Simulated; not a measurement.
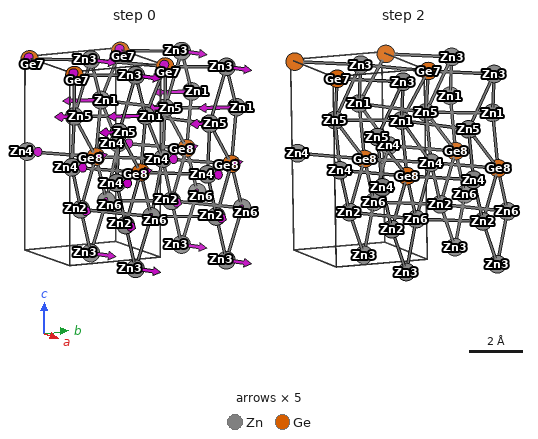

The structure of a crystal of Zn₃Ge (a generated structure, set up in P1) (coarse preliminary run) before (left) and after (right) a relaxation, at one scale. The purple arrows give the displacements (the part carried along by the change of the cell is left out), 5 times their true length.

The picture is a ball-and-stick view of the cell of the calculation, repeated 2 × 2 × 1 with one cell outlined, seen slightly off an axis.

Method: DFT PBE, scalar-relativistic, plane waves, PAW. Settings: plane-wave cutoff 420 eV; k-point mesh 6 × 6 × 4; occupations gaussian; smearing width 0.2 eV; no spin polarisation; cell and atoms relaxed; force threshold 0.025 eV/Å; at most 60 steps.

Summarise the run.

Answer. The run was cut off at its time limit before the relaxation converged, so the last structure is only a point on the way. The largest move relative to the cell is that of Zn1, 0.30 Å roughly along [−1 −1 0]. Largest moves by element: Zn 0.30 Å, Ge 0.12 Å. The drawn cell changes as follows: a 4.586 → 4.558 Å (−0.6 %), b 4.586 → 4.647 Å (+1.3 %), c 7.440 → 7.315 Å (−1.7 %), α 91.3° → 92.3°, β 89.9° → 91.2°, γ 109.2° → 110.9°; the volume changes by −2.2 %. Near-neighbour distances that change, for instance: Zn3–Ge7 2.896 → 2.618 Å, Zn3–Ge7 (another image) 2.423 → 2.614 Å, Zn4–Zn5 2.432 → 2.618 Å, Zn1–Zn5 2.791 → 2.606 Å. Among the angles between lasting bonds that change: Zn3–Zn1–Zn4 173.9° → 153.7°, Zn1–Zn4–Ge8 93.4° → 108.9°, Zn3–Zn5–Zn4 167.1° → 152.4°. The space group stays P1 (No. 1). Over 2 geometry steps the energy falls by 57.9 meV per atom. The largest force component goes from 1 to 0.29 eV/Å. Pressure: 1.35 GPa at the start and 0.34 GPa at the end.

The PBE cell relaxation behind this (8 atoms in its input) was stopped at its time limit after 6.9 min of wall time on one thread of Arm Neoverse V1, with a peak memory of 0.69 GiB. Launch command: `dft run input.yaml --threads 1 --pin off --max-ram 2048MiB --backend cpu --events-out ev --progress --plain --runs-dir out`. The host was shared with other jobs. The program was a development build.
